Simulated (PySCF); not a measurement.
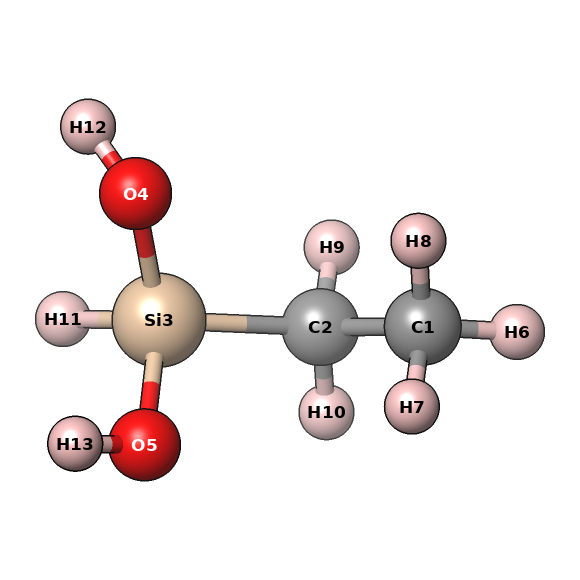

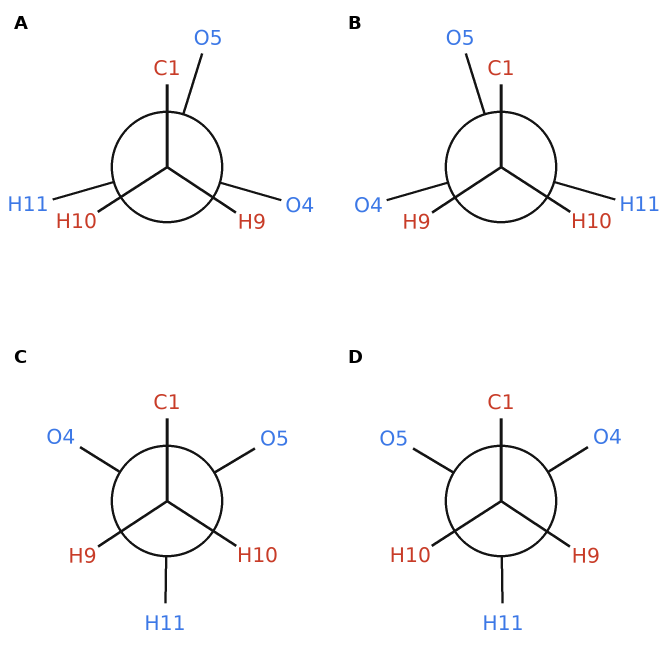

Distant atoms are faded towards the background colour. Bonds that would overlap in a projection are set slightly apart. Computed geometry: PBE0-D3(BJ)/def2-SVP optimisation. No frequency run is at hand to confirm it as a minimum.

Which Newman projection shows the view along C2–Si3, with C2 in front?

Answer. D. The torsion angle C1–C2–Si3–O4 is 58°, synclinal (gauche).

Cost: the PBE0-D3(BJ)/def2-SVP geometry optimisation behind this (13 atoms in its input) took 71 s on one thread of Arm Neoverse V1, with a peak memory of 0.47 GiB. The host was shared, so the time is rough.
